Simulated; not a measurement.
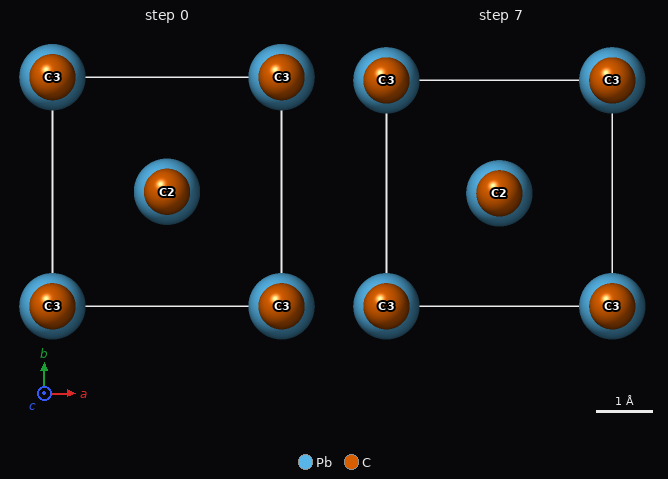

The structure of solid PbC2 (a generated structure, set up in I4/mmm) before (left) and after (right) a relaxation, at one scale.

Style: ball-and-stick. Shown: the conventional cell (2 times the calculation's cell), along the c axis. Lengths and directions refer to the drawn axes.

Case: relaxed at 2 GPa.

The calculation used an electronic-structure code, DFT PBE, scalar-relativistic, plane waves, PAW. Settings: plane-wave cutoff 420 eV; k-point mesh 10 × 10 × 10; occupations fixed; target pressure 2 GPa; no spin polarisation; cell and atoms relaxed; force threshold 0.001 eV/Å; at most 60 steps.

### Describe what moved and what it gained.

The largest moves relative to the cell, 0.004 Å, are those of C atoms. Pb stays in place. The drawn cell changes as follows: a = b 4.132 → 4.074 Å (−1.4 %), c 6.753 → 6.702 Å (−0.8 %); the volume changes by −3.5 %. Near-neighbour distances that change, for instance: C–Pb 2.742 → 2.717 Å. The space group stays I4/mmm (No. 139). The energy rises by 12.3 meV per cell of the calculation in 4 accepted moves (7 points after the start). With the target pressure of 2 GPa, the enthalpy E + pV changes by −13.1 meV per cell of the calculation. The largest force component goes from 0.00013 to 0.00055 eV/Å. Pressure: 0.00 GPa at the start and 2.00 GPa at the end. The line search rejected the trial step at point 1 of the run. At 2 points the geometry stayed and the basis and grid were re-selected for the new cell (energy shift of 2.1 meV per cell of the calculation at most each time).

The PBE cell relaxation behind this (3 atoms in its input) took 73 s of wall time on one thread (processor not recorded). The program was a development build.
